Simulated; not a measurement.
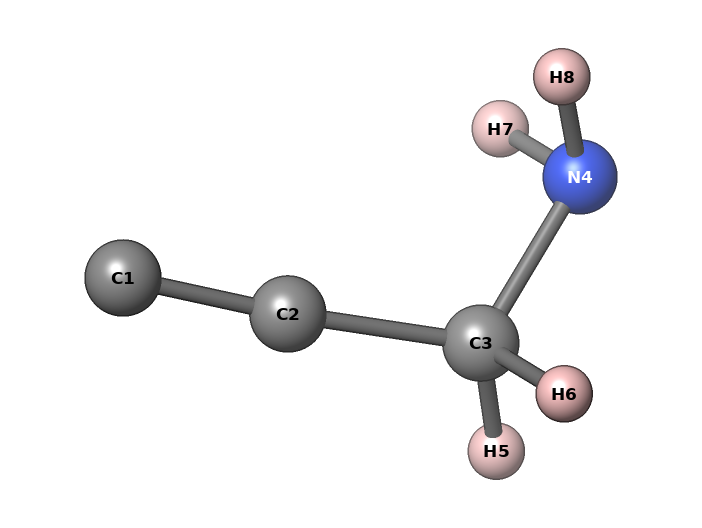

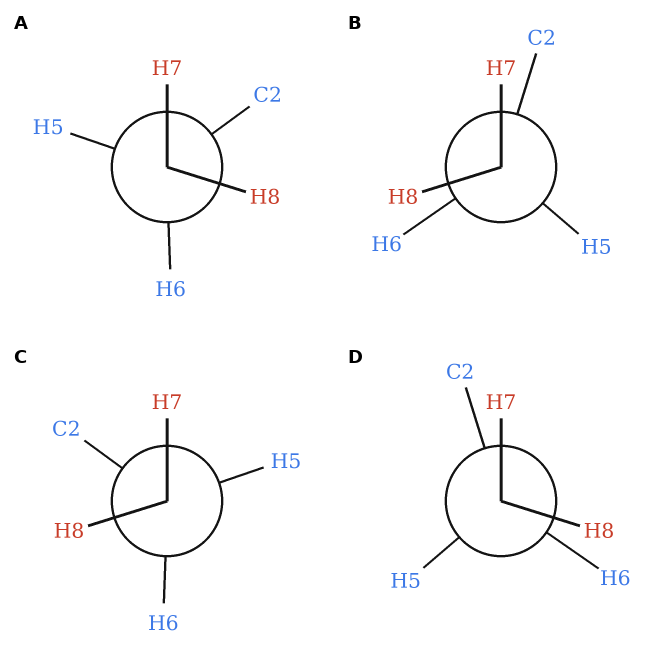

Atoms fade into the background with distance from the viewer. Bonds that would overlap in a projection are set slightly apart. The species has charge −1 and is a spin singlet. The computed structure is the end point of a PBE-D4/def2-SVPD optimisation. No frequency run is at hand to confirm it as a minimum.

Which Newman projection shows the view along N4–C3, with N4 in front?

C. The torsion angle H7–N4–C3–C2 is −54°, synclinal (gauche).

The calculation behind this (8 atoms in its input) took 20 s on 2 threads of Arm Neoverse V2. The host was shared, and the program was a development build.
